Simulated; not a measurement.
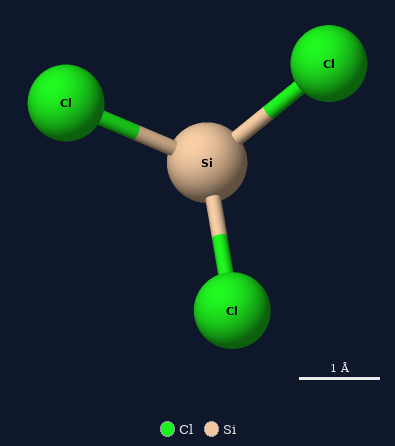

The structure as given in the input (ball-and-stick view, seen on its broad side). Bond lengths as drawn: Cl–Si 2.06 Å.

# SiCl$_{3}$: single-point calculation

- system: SiCl$_{3}$, multiplicity 2
- method: CCSD(T)/def2-SVP, UHF

The geometry was optimised with PBE0/def2-SVP.

**Input file**
```yaml
crystal:
  periodic: [false, false, false]
  atoms:
    - {symbol: Cl, position_ang: [1.711178, -0.579153, 0.905089]}
    - {symbol: Si, position_ang: [-0.092108, -0.014375, 0.085469]}
    - {symbol: Cl, position_ang: [0.016181, 1.958620, -0.496067]}
    - {symbol: Cl, position_ang: [-0.483942, -1.186032, -1.562650]}
basis:
  gaussian: {orbitals: def2-SVP}
magnetization: {spin_polarized: true, initial_magnetization: 1}
correlation: {method: ccsd_t, frozen_orbitals: {Cl: 5, Si: 5}}
scf: {omitted_lower_state_checks: [cluster_reference, increment]}
```

Run as:
```bash
dft run job.yaml --threads 1 --pin off --max-ram 3480MiB --events-out events.jsonl --progress --plain --runs-dir runs
```

**The program's output**
```
Functional definition: HF
  name "HF"
  exchange = exact_x
  correlation = 0
these checks for a lower state are left out or cut short: cluster_reference, increment
646 factors; integrals over basis functions are off by at most 1.0e-3 eV
mean field evaluation 1: about -45360.2477 eV, gradient 1.4e1 eV
mean field evaluation 2: about -45360.2503 eV, gradient 1.4e1 eV
mean field evaluation 4: about -45361.8190 eV, gradient 1.8e0 eV
mean field evaluation 8: about -45361.8831 eV, gradient 1.0e-3 eV
mean field -45361.88313031 eV, -1667.0184576502 hartree, gradient 2.3e-6 eV, S^2 0.754617; 0 other end points of the search recorded, 0 dependent functions left out
20 core orbitals not correlated: weight in the atoms' cores, before any rotation towards them, 1.000 or more for the frozen orbitals, at most 0.000 for the correlated occupied ones
reference -45361.88313031 eV, -1667.0184576502 hartree; 13, 12 occupied and 39, 40 virtual orbitals, 646 factors
second order -12.69876130 eV of doubles, -0.00000000 eV of singles
cycle   1  -13.45397861 eV  change   -7.6e-1 eV  update   7.5e-2
cycle   2  -13.71301571 eV  change   -2.6e-1 eV  update   2.2e-2
cycle   3  -13.76840061 eV  change   -5.5e-2 eV  update   1.2e-2
cycle   4  -13.76535920 eV  change    3.0e-3 eV  update   4.0e-3
cycle   5  -13.76438307 eV  change    9.8e-4 eV  update   1.6e-3
cycle   6  -13.76457582 eV  change   -1.9e-4 eV  update   5.1e-4
cycle   7  -13.76477369 eV  change   -2.0e-4 eV  update   1.9e-4
cycle   8  -13.76481641 eV  change   -4.3e-5 eV  update   5.0e-5
cycle   9  -13.76480659 eV  change    9.8e-6 eV  update   1.9e-5
perturbative correction -0.32464428 eV, -0.0119304573 hartree
Total energy: -45375.97258118 eV, -1667.5362354194 hartree
Checks for a lower state left out: cluster_reference, increment
```

**Results in brief**

- outcome: converged
- total energy: −1667.536235 hartree
- SCF energy: −1667.018458 hartree
- MP2 energy: −1667.485129 hartree
- CCSD energy: −1667.524305 hartree
- correlation energy: −0.517778 hartree
- (T) correction: −0.011930 hartree
- basis functions: 72
- T1 diagnostic: 0.012
- ⟨S²⟩: 0.755
- SCF solution under orbital rotations: stable
- hardware: 1 thread of Arm Neoverse V2, 24 GiB of memory available, shared host
- wall time: 3.3 s
- peak memory: 0.2 GiB
